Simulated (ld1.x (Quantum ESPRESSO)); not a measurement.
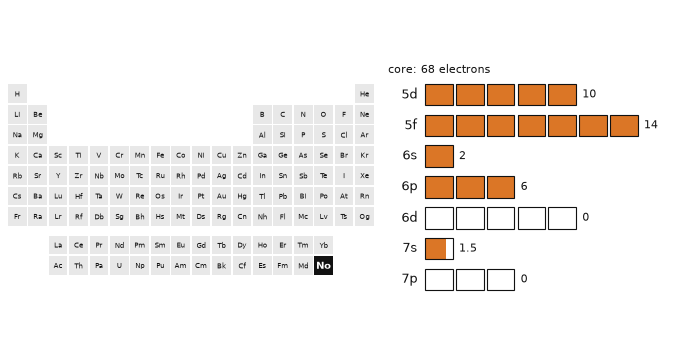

Left, the place of nobelium in the periodic table; right, the valence shells of the reference configuration: a box for each of the 2l + 1 orbitals, shaded by the share of the shell that is filled, with the electron count at the right.

## Pseudopotential generation: No (part 1 of 2)

System: nobelium (No, Z = 102), core [Xe] 4f14, reference valence 5d10 5f14 6s2 6p6 6d0 7s1.5 7p0 (an ion of charge +0.5), valence charge 34.
Method: PAW potential, BP86, scalar-relativistic, made with ld1.x (Quantum ESPRESSO) 7.5.

**Key numbers**

- outcome: generated, but the overlap operator is not positive, so unusable
- largest excitation error: -105 meV (all-electron minus pseudo) for 5d10 5f14 6s1 6p6 6d0 7s2 7p0, out of 7 test configurations
- lowest eigenvalue of the overlap operator S in a Bessel basis (separate test): -4.3e+02 (s channel); it is negative, so in a basis up to 400 Ry S is not positive definite
- range over which the phases arctan(r u′/u) at the test radius agree within 0.05 rad (a looser test near the poles than one of phase shifts): d: up to about 3.3 Ry; f: over the whole range computed; s: not judged; p: not judged
- hardware: 1 CPU thread, shared host
- wall time: 3.2 s

**Notes**

The s and p channels couldn't be tested for ghost states or cutoffs, since the overlap operator isn't positive definite there.

**The input**
```
 &input
   title='No', zed=102., rel=1, dft='BP', iswitch=3,
   config='[Rn] 5f14 6d0 7s1.5 7p0',
   nld=4, rlderiv=2.60, eminld=-13.0, emaxld=5.0, deld=0.04
 /
 &inputp
   pseudotype=3, lpaw=.true., tm=.true., lloc=-1, rcloc=2.00,
   nlcc=.true.,
   which_augfun='BESSEL', rmatch_augfun=0.95,
   file_pseudopw='No.UPF', file_wfcaegen='ae.wfc', file_wfcncgen='nc.wfc', file_beta='beta', file_chi='chi', file_wfcusgen='us.wfc'
 /
8
6S  1  0   2.00   0.00  1.55  1.75  0.0
7S  2  0   1.50   0.00  1.55  1.75  0.0
6P  2  1   6.00   0.00  2.05  2.40  0.0
7P  3  1   0.00   0.00  2.05  2.40  0.0
5D  3  2  10.00   0.00  1.05  1.35  0.0
6D  4  2   0.00   0.00  1.05  1.35  0.0
5F  4  3  14.00   0.00  0.90  1.05  0.0
5F  4  3   0.00   0.70  0.90  1.05  0.0
 &test
   configts(1)='5d10 5f14 6s2 6p6 6d0 7s1.5 7p0'
 /
```

**Input of the test run**
```
 &input
   title='No', zed=102., rel=1, dft='BP', iswitch=2,
   config='[Rn] 5f14 6d0 7s1.5 7p0'
 /
 &test
   file_pseudo='No.UPF', nconf=8,
   configts(1)='5d10 5f14 6s2 6p6 6d0 7s1.5 7p0',
   configts(2)='5d10 5f14 6s2 6p6 6d0 7s2 7p0',
   configts(3)='5d10 5f14 6s2 6p6 6d0 7s1 7p0',
   configts(4)='5d10 5f14 6s2 6p6 6d0 7s0 7p0',
   configts(5)='5d10 5f14 6s2 6p6 6d1 7s0 7p0',
   configts(6)='5d10 5f14 6s2 6p6 6d0.5 7s1.5 7p0',
   configts(7)='5d10 5f14 6s1 6p6 6d0 7s2 7p0',
   configts(8)='5d10 5f13 6s2 6p6 6d0 7s0 7p0'
 /
```

Command:
```bash
ld1.x < No.in > No.out
```

**Log**
```
     Program LD1 v.7.5
     --------------------------- All-electron run ----------------------------

     No
     scalar relativistic calculation

     atomic number is102.00
     dft =BP   lsd =0 sic =0 latt =0  beta=0.20 tr2=1.0E-14
     Exchange-correlation= BP
                           (   1   1   1   1   0   0   0)
     mesh =1299 r(mesh) =  99.48702 a.u. xmin = -7.00 dx = 0.01250
     1 Ry =  13.60569312 eV, c = 137.03599908

     n l     nl                  e(Ry)          e(Ha)          e(eV)
     1 0     1S 1( 2.00)    -11061.0166     -5530.5083   -150492.7976
     2 0     2S 1( 2.00)     -2155.0397     -1077.5198    -29320.8083
     2 1     2P 1( 6.00)     -1709.5171      -854.7586    -23259.1651
     3 0     3S 1( 2.00)      -561.2388      -280.6194     -7636.0430
     3 1     3P 1( 6.00)      -440.5849      -220.2925     -5994.4632
     4 0     4S 1( 2.00)      -151.1674       -75.5837     -2056.7376
     4 1     4P 1( 6.00)      -112.0139       -56.0070     -1524.0271
     3 2     3D 1(10.00)      -353.5732      -176.7866     -4810.6088
     5 0     5S 1( 2.00)       -35.0911       -17.5455      -477.4381
     5 1     5P 1( 6.00)       -22.4812       -11.2406      -305.8723
     4 2     4D 1(10.00)       -78.8513       -39.4257     -1072.8266
     6 0     6S 1( 2.00)        -4.9632        -2.4816       -67.5272
     5 2     5D 1(10.00)       -11.0240        -5.5120      -149.9887
     4 3     4F 1(14.00)       -45.7526       -22.8763      -622.4960
     6 1     6P 1( 6.00)        -2.1397        -1.0698       -29.1120
     5 3     5F 1(14.00)        -0.6805        -0.3403        -9.2590
     6 2     6D 1( 0.00)        -0.2268        -0.1134        -3.0856
     7 0     7S 1( 1.50)        -0.5183        -0.2591        -7.0513
     7 1     7P 1( 0.00)        -0.2155        -0.1078        -2.9326

     final scf error:  5.9E-15 reached in  38 iterations

     Etot =  -73191.395175 Ry,  -36595.697587 Ha, -995819.661994 eV

     Ekin =   91102.118612 Ry,   45551.059306 Ha, 1239507.468687 eV
     Encl = -189945.025991 Ry,  -94972.512995 Ha,-2584333.733872 eV
     Eh   =   26802.417417 Ry,   13401.208709 Ha,  364665.466332 eV
     Exc  =   -1150.905213 Ry,    -575.452606 Ha,  -15658.863142 eV

     normalization and overlap integrals

     s(1S/1S) =  1.000000  <r> =   0.0116  <r2> =    0.0002  r(max) =   0.0066
     s(2S/2S) =  1.000000  <r> =   0.0486  <r2> =    0.0028  r(max) =   0.0408
     s(2P/2P) =  1.000000  <r> =   0.0469  <r2> =    0.0027  r(max) =   0.0360
     s(3S/3S) =  1.000000  <r> =   0.1258  <r2> =    0.0182  r(max) =   0.1165
     s(3P/3P) =  1.000000  <r> =   0.1329  <r2> =    0.0205  r(max) =   0.1225
     s(4S/4S) =  1.000000  <r> =   0.2698  <r2> =    0.0821  r(max) =   0.2592
     s(4P/4P) =  1.000000  <r> =   0.2959  <r2> =    0.0994  r(max) =   0.2830
     s(3D/3D) =  1.000000  <r> =   0.1216  <r2> =    0.0173  r(max) =   0.1003
     s(5S/5S) =  1.000000  <r> =   0.5446  <r2> =    0.3315  r(max) =   0.5221
     s(5P/5P) =  1.000000  <r> =   0.6212  <r2> =    0.4331  r(max) =   0.5916
     s(4D/4D) =  1.000000  <r> =   0.3057  <r2> =    0.1073  r(max) =   0.2830
     s(6S/6S) =  1.000000  <r> =   1.2033  <r2> =    1.6208  r(max) =   1.0915
     s(5D/5D) =  1.000000  <r> =   0.7160  <r2> =    0.5823  r(max) =   0.6538
     s(4F/4F) =  1.000000  <r> =   0.2945  <r2> =    0.1006  r(max) =   0.2435
     s(6P/6P) =  1.000000  <r> =   1.5642  <r2> =    2.7724  r(max) =   1.3499
     s(5F/5F) =  1.000000  <r> =   1.0575  <r2> =    1.3999  r(max) =   0.7886
     s(6D/6D) =  1.000000  <r> =   3.4252  <r2> =   14.4804  r(max) =   2.3106
     s(7S/7S) =  1.000000  <r> =   3.5439  <r2> =   14.2044  r(max) =   3.0042
     s(7P/7P) =  1.000000  <r> =   5.2985  <r2> =   31.9708  r(max) =   4.4818

     ------------------------ End of All-electron run ------------------------

     --------------------- Generating PAW atomic setup --------------------

      Generating local potential from pseudized AE potential:
      Matching radius rcloc =   2.0000

      Local pseudo, rcloc= 2.014 Estimated cut-off energy=     6.12 Ry

      Computing core charge for nlcc:

       r > 0.50 : true rho core
       r < 0.50 : rho core = a sin(br)/r    a= 115.43  b=   4.91

      Integrated core pseudo-charge :  19.55
      Wfc-us  6S rcutus= 1.733  Estimated cut-off energy=    17.98 Ry
      Wfc-us  7S rcutus= 1.733  Estimated cut-off energy=    34.57 Ry
      Wfc-us  6P rcutus= 2.399  Estimated cut-off energy=    14.78 Ry
      Wfc-us  7P rcutus= 2.399  Estimated cut-off energy=    27.04 Ry
      Wfc-us  5D rcutus= 1.350  Estimated cut-off energy=    69.49 Ry
      Wfc-us  6D rcutus= 1.350  Estimated cut-off energy=    56.15 Ry
      Wfc-us  5F rcutus= 1.051  Estimated cut-off energy=   141.44 Ry
      Wfc-us  5F rcutus= 1.051  Estimated cut-off energy=   146.35 Ry

     Required augmentation: BESSEL   radius:    0.950000
     Suggested rho cutoff for augmentation: 170.85 Ry

     Estimated PAW energy =-2106.136555 Ryd

     The PAW screened D coefficients
     8.03726     2.66670     0.00000     0.00000     0.00000     0.00000
     0.00000     0.00000
     2.66670     0.86198     0.00000     0.00000     0.00000     0.00000
     0.00000     0.00000
     0.00000     0.00000     0.46931     0.65672     0.00000     0.00000
     0.00000     0.00000
     0.00000     0.00000     0.65672     0.26497     0.00000     0.00000
     0.00000     0.00000
     0.00000     0.00000     0.00000     0.00000   -13.28754    -0.54684
     0.00000     0.00000
     0.00000     0.00000     0.00000     0.00000    -0.54684     0.03810
     0.00000     0.00000
     0.00000     0.00000     0.00000     0.00000     0.00000     0.00000
   -10.19208    -6.57145
     0.00000     0.00000     0.00000     0.00000     0.00000     0.00000
    -6.57145    -4.27107

     The PAW descreened D coefficients (US)
    -8.20487    -2.44794     0.00000     0.00000     0.00000     0.00000
     0.00000     0.00000
    -2.44794    -0.82887     0.00000     0.00000     0.00000     0.00000
     0.00000     0.00000
     0.00000     0.00000     2.24774    -2.81750     0.00000     0.00000
     0.00000     0.00000
     0.00000     0.00000    -2.81750    -2.06917     0.00000     0.00000
     0.00000     0.00000
     0.00000     0.00000     0.00000     0.00000    -3.04393     1.31831
     0.00000     0.00000
     0.00000     0.00000     0.00000     0.00000     1.31831     0.17296
     0.00000     0.00000
     0.00000     0.00000     0.00000     0.00000     0.00000     0.00000
    -8.72476    -5.52994
     0.00000     0.00000     0.00000     0.00000     0.00000     0.00000
    -5.52994    -3.53048

     ------------------- End of pseudopotential generation -------------------

     --------------------------- All-electron run ----------------------------

     No
     scalar relativistic calculation

     atomic number is102.00
     dft = SLA  PZ   B88  P86   lsd =0 sic =0 latt =0  beta=0.20 tr2=1.0E-14
     Exchange-correlation=  SLA  PZ   B88  P86
                           (   1   1   1   1   0   0   0)
     mesh =1299 r(mesh) =  99.48702 a.u. xmin = -7.00 dx = 0.01250
     1 Ry =  13.60569312 eV, c = 137.03599908

     n l     nl                  e(Ry)          e(Ha)          e(eV)
     1 0     1S 1( 2.00)    -11061.0166     -5530.5083   -150492.7976
     2 0     2S 1( 2.00)     -2155.0397     -1077.5198    -29320.8083
     2 1     2P 1( 6.00)     -1709.5171      -854.7586    -23259.1651
     3 0     3S 1( 2.00)      -561.2388      -280.6194     -7636.0430
     3 1     3P 1( 6.00)      -440.5849      -220.2925     -5994.4632
     4 0     4S 1( 2.00)      -151.1674       -75.5837     -2056.7376
     4 1     4P 1( 6.00)      -112.0139       -56.0070     -1524.0271
     3 2     3D 1(10.00)      -353.5732      -176.7866     -4810.6088
     5 0     5S 1( 2.00)       -35.0911       -17.5455      -477.4381
     5 1     5P 1( 6.00)       -22.4812       -11.2406      -305.8723
     4 2     4D 1(10.00)       -78.8513       -39.4257     -1072.8266
     6 0     6S 1( 2.00)        -4.9632        -2.4816       -67.5272
     5 2     5D 1(10.00)       -11.0240        -5.5120      -149.9887
     4 3     4F 1(14.00)       -45.7526       -22.8763      -622.4960
     6 1     6P 1( 6.00)        -2.1397        -1.0698       -29.1120
     5 3     5F 1(14.00)        -0.6805        -0.3403        -9.2590
     6 2     6D 1( 0.00)        -0.2268        -0.1134        -3.0856
     7 0     7S 1( 1.50)        -0.5183        -0.2591        -7.0513
     7 1     7P 1( 0.00)        -0.2155        -0.1078        -2.9326

     final scf error:  5.9E-15 reached in  38 iterations

     Etot =  -73191.395175 Ry,  -36595.697587 Ha, -995819.661994 eV

     Ekin =   91102.118612 Ry,   45551.059306 Ha, 1239507.468687 eV
     Encl = -189945.025991 Ry,  -94972.512995 Ha,-2584333.733872 eV
     Eh   =   26802.417417 Ry,   13401.208709 Ha,  364665.466332 eV
     Exc  =   -1150.905213 Ry,    -575.452606 Ha,  -15658.863142 eV

     normalization and overlap integrals

     s(1S/1S) =  1.000000  <r> =   0.0116  <r2> =    0.0002  r(max) =   0.0066
     s(2S/2S) =  1.000000  <r> =   0.0486  <r2> =    0.0028  r(max) =   0.0408
     s(2P/2P) =  1.000000  <r> =   0.0469  <r2> =    0.0027  r(max) =   0.0360
     s(3S/3S) =  1.000000  <r> =   0.1258  <r2> =    0.0182  r(max) =   0.1165
     s(3P/3P) =  1.000000  <r> =   0.1329  <r2> =    0.0205  r(max) =   0.1225
     s(4S/4S) =  1.000000  <r> =   0.2698  <r2> =    0.0821  r(max) =   0.2592
     s(4P/4P) =  1.000000  <r> =   0.2959  <r2> =    0.0994  r(max) =   0.2830
     s(3D/3D) =  1.000000  <r> =   0.1216  <r2> =    0.0173  r(max) =   0.1003
     s(5S/5S) =  1.000000  <r> =   0.5446  <r2> =    0.3315  r(max) =   0.5221
     s(5P/5P) =  1.000000  <r> =   0.6212  <r2> =    0.4331  r(max) =   0.5916
     s(4D/4D) =  1.000000  <r> =   0.3057  <r2> =    0.1073  r(max) =   0.2830
     s(6S/6S) =  1.000000  <r> =   1.2033  <r2> =    1.6208  r(max) =   1.0915
     s(5D/5D) =  1.000000  <r> =   0.7160  <r2> =    0.5823  r(max) =   0.6538
     s(4F/4F) =  1.000000  <r> =   0.2945  <r2> =    0.1006  r(max) =   0.2435
     s(6P/6P) =  1.000000  <r> =   1.5642  <r2> =    2.7724  r(max) =   1.3499
     s(5F/5F) =  1.000000  <r> =   1.0575  <r2> =    1.3999  r(max) =   0.7886
     s(6D/6D) =  1.000000  <r> =   3.4252  <r2> =   14.4804  r(max) =   2.3106
     s(7S/7S) =  1.000000  <r> =   3.5439  <r2> =   14.2044  r(max) =   3.0042
     s(7P/7P) =  1.000000  <r> =   5.2985  <r2> =   31.9708  r(max) =   4.4818

     ------------------------ End of All-electron run ------------------------

     Computing logarithmic derivative in   2.60204
     Computing logarithmic derivative in   2.60204
     Computing the partial wave expansion
     R is outside the sphere for l=    0 j= 0.00
     R is outside the sphere for l=    0 j= 0.00
     R is outside the sphere for l=    1 j= 0.00
     R is outside the sphere for l=    1 j= 0.00
     R is outside the sphere for l=    2 j= 0.00
     R is outside the sphere for l=    2 j= 0.00
     R is outside the sphere for l=    3 j= 0.00
     R is outside the sphere for l=    3 j= 0.00

     ---------------------- Testing the pseudopotential ----------------------

     No
     scalar relativistic calculation

     atomic number is102.00   valence charge is 34.00
     dft = SLA  PZ   B88  P86   lsd =0 sic =0 latt =0  beta=0.20 tr2=1.0E-14
     mesh =1299 r(mesh) =  99.48702 xmin = -7.00 dx = 0.01250

     n l     nl             e AE (Ry)        e PS (Ry)    De AE-PS (Ry)
     3 2     5D   1(10.00)      -11.02397      -11.02365       -0.00032
     4 3     5F   1(14.00)       -0.68053       -0.68033       -0.00020
     1 0     6S   1( 2.00)       -4.96316       -4.96309       -0.00006
     2 1     6P   1( 6.00)       -2.13969       -2.13957       -0.00012
     4 2     6D   1( 0.00)       -0.22679       -0.22676       -0.00003
     2 0     7S   1( 1.50)       -0.51826       -0.51824       -0.00002
     3 1     7P   1( 0.00)       -0.21554       -0.21555        0.00001

     eps = 3.8E-15  iter = 11

     Etot =  -73191.395175 Ry,  -36595.697587 Ha, -995819.661994 eV
     Etotps = -2106.136487 Ry,   -1053.068244 Ha,  -28655.446720 eV

     Ekin =    1644.397885 Ry,     822.198942 Ha,   22373.172991 eV
     Encl =   -3527.324346 Ry,   -1763.662173 Ha,  -47991.692598 eV
     Ehrt =     927.695752 Ry,     463.847876 Ha,   12621.943708 eV
     Ecxc =   -1150.905777 Ry,    -575.452889 Ha,  -15658.870821 eV
     (Ecc =     -75.175404 Ry,     -37.587702 Ha,   -1022.813479 eV)

     ---------------------- End of pseudopotential test ----------------------
```

**Output of the test run (extracts)**
```
     ---------------------- Testing the pseudopotential ----------------------

     No
     scalar relativistic calculation

     atomic number is102.00   valence charge is 34.00
     dft =SLA  PZ   B88  P86   lsd =0 sic =0 latt =0  beta=0.20 tr2=1.0E-14
     mesh =1299 r(mesh) =  99.48702 xmin = -7.00 dx = 0.01250

     n l     nl             e AE (Ry)        e PS (Ry)    De AE-PS (Ry)
     3 2     5D   1(10.00)      -11.02397      -11.02365       -0.00032
     4 3     5F   1(14.00)       -0.68053       -0.68033       -0.00020
     1 0     6S   1( 2.00)       -4.96316       -4.96309       -0.00006
     2 1     6P   1( 6.00)       -2.13969       -2.13957       -0.00012
     4 2     6D   1( 0.00)       -0.22679       -0.22676       -0.00003
     2 0     7S   1( 1.50)       -0.51826       -0.51824       -0.00002
     3 1     7P   1( 0.00)       -0.21554       -0.21555        0.00001

     eps = 7.5E-15  iter = 12

     Etot =  -73191.395175 Ry,  -36595.697587 Ha, -995819.661994 eV
     Etotps = -2106.136491 Ry,   -1053.068245 Ha,  -28655.446767 eV

     Ekin =    1644.397877 Ry,     822.198939 Ha,   22373.172888 eV
     Encl =   -3527.324343 Ry,   -1763.662172 Ha,  -47991.692556 eV
     Ehrt =     927.695753 Ry,     463.847876 Ha,   12621.943722 eV
     Ecxc =   -1150.905777 Ry,    -575.452889 Ha,  -15658.870820 eV
     (Ecc =     -75.175404 Ry,     -37.587702 Ha,   -1022.813479 eV)

     ---------------------- End of pseudopotential test ----------------------

     ---------------------- Testing the pseudopotential ----------------------

     No
     scalar relativistic calculation

     atomic number is102.00   valence charge is 34.00
     dft =SLA  PZ   B88  P86   lsd =0 sic =0 latt =0  beta=0.20 tr2=1.0E-14
     mesh =1299 r(mesh) =  99.48702 xmin = -7.00 dx = 0.01250

     n l     nl             e AE (Ry)        e PS (Ry)    De AE-PS (Ry)
     3 2     5D   1(10.00)      -10.77677      -10.77679        0.00001
     4 3     5F   1(14.00)       -0.43280       -0.43269       -0.00011
     1 0     6S   1( 2.00)       -4.71407       -4.71382       -0.00025
     2 1     6P   1( 6.00)       -1.89114       -1.89102       -0.00013
     4 2     6D   1( 0.00)       -0.02725       -0.02723       -0.00003
     2 0     7S   1( 2.00)       -0.31604       -0.31601       -0.00003
     3 1     7P   1( 0.00)       -0.06263       -0.06262       -0.00001

     eps = 1.7E-15  iter = 17

     Etot =  -73191.602943 Ry,  -36595.801472 Ha, -995822.488825 eV
     Etotps = -2106.344418 Ry,   -1053.172209 Ha,  -28658.275766 eV
     dEtot_ae =      -0.207768 Ry
     dEtot_ps =      -0.207928 Ry,   Delta E=       0.000159 Ry

     Ekin =    1644.631966 Ry,     822.315983 Ha,   22376.357824 eV
     Encl =   -3535.933965 Ry,   -1767.966982 Ha,  -48108.832427 eV
     Ehrt =     936.023222 Ry,     468.011611 Ha,   12735.244708 eV
     Ecxc =   -1151.065641 Ry,    -575.532820 Ha,  -15661.045870 eV
     (Ecc =     -75.175404 Ry,     -37.587702 Ha,   -1022.813479 eV)

     ---------------------- End of pseudopotential test ----------------------

     ---------------------- Testing the pseudopotential ----------------------

     No
     scalar relativistic calculation

     atomic number is102.00   valence charge is 34.00
     dft =SLA  PZ   B88  P86   lsd =0 sic =0 latt =0  beta=0.20 tr2=1.0E-14
     mesh =1299 r(mesh) =  99.48702 xmin = -7.00 dx = 0.01250

     n l     nl             e AE (Ry)        e PS (Ry)    De AE-PS (Ry)
     3 2     5D   1(10.00)      -11.29364      -11.29283       -0.00080
     4 3     5F   1(14.00)       -0.95073       -0.95038       -0.00035
     1 0     6S   1( 2.00)       -5.23511       -5.23528        0.00016
     2 1     6P   1( 6.00)       -2.41051       -2.41038       -0.00013
     4 2     6D   1( 0.00)       -0.45207       -0.45203       -0.00004
     2 0     7S   1( 1.00)       -0.73316       -0.73318        0.00001
     3 1     7P   1( 0.00)       -0.38354       -0.38362        0.00008

     eps = 8.8E-15  iter = 18

     Etot =  -73191.082973 Ry,  -36595.541486 Ha, -995815.414267 eV
     Etotps = -2105.824043 Ry,   -1052.912022 Ha,  -28651.195704 eV
     dEtot_ae =       0.312202 Ry
     dEtot_ps =       0.312447 Ry,   Delta E=      -0.000245 Ry

     Ekin =    1644.036848 Ry,     822.018424 Ha,   22368.260838 eV
     Encl =   -3517.857128 Ry,   -1758.928564 Ha,  -47862.884539 eV
     Ehrt =     918.733408 Ry,     459.366704 Ha,   12500.004807 eV
     Ecxc =   -1150.737171 Ry,    -575.368585 Ha,  -15656.576810 eV
     (Ecc =     -75.175404 Ry,     -37.587702 Ha,   -1022.813479 eV)

     ---------------------- End of pseudopotential test ----------------------
```

(Continued in part 2.)
